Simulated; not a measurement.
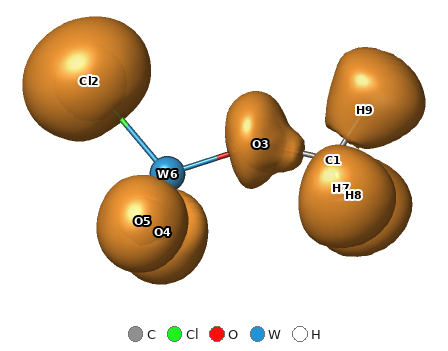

Figure. CH3ClO3W. Isosurface of the ELF at 0.75 (orange), seen across its widest extent. Only the valence region is drawn (cores and ρ < 0.01 e/Å³ removed).

Geometry: PBE0-D4/def2-SVP; core potentials replace the inner electrons of W.

Level of theory: isolated molecule in a Gaussian basis; Kohn-Sham density functional theory, functional PBE0.

```yaml
atoms:
  - { symbol: C, position_ang: [0.0825, -1.1968, 1.1278] }
  - { symbol: Cl, position_ang: [1.6804, 2.2994, -1.8185] }
  - { symbol: O, position_ang: [0.4296, -0.1676, 0.2441] }
  - { symbol: O, position_ang: [-0.8644, 0.2814, -2.2995] }
  - { symbol: O, position_ang: [-1.2412, 2.1179, -0.3317] }
  - { symbol: W, position_ang: [-0.0825, 1.0803, -1.0184] }
  - { symbol: H, position_ang: [-0.6263, -0.8282, 1.8863] }
  - { symbol: H, position_ang: [-0.3729, -2.0364, 0.5790] }
  - { symbol: H, position_ang: [0.9948, -1.5499, 1.6310] }
```

### Describe the localisation domains.

The ELF exceeds this value in three regions around hydrogen nuclei, one region on O in which the atom's valence shell and bonds are merged, one region wrapped around Cl (its valence shell) and two regions wrapped around O (the valence shell of each). Profiles from the grid: C–O (1.40 Å): the ELF peaks at about 0.90 between the atoms: a shared but strongly polarised pair. W–O (1.70 Å): the ELF peaks at about 0.80 in the valence shell of O, 0.5 Å from its nucleus, and drops to about 0.35 between the two atoms.

Cost: the run behind this (9 atoms in its input) took 8.7 s on 2 threads of Arm Neoverse V2. Command: `dft run input.yaml --threads 2 --pin off --max-ram 5220MiB --events-out events.jsonl --progress --plain --runs-dir runs`. The host was shared with other jobs. The program was a development build.
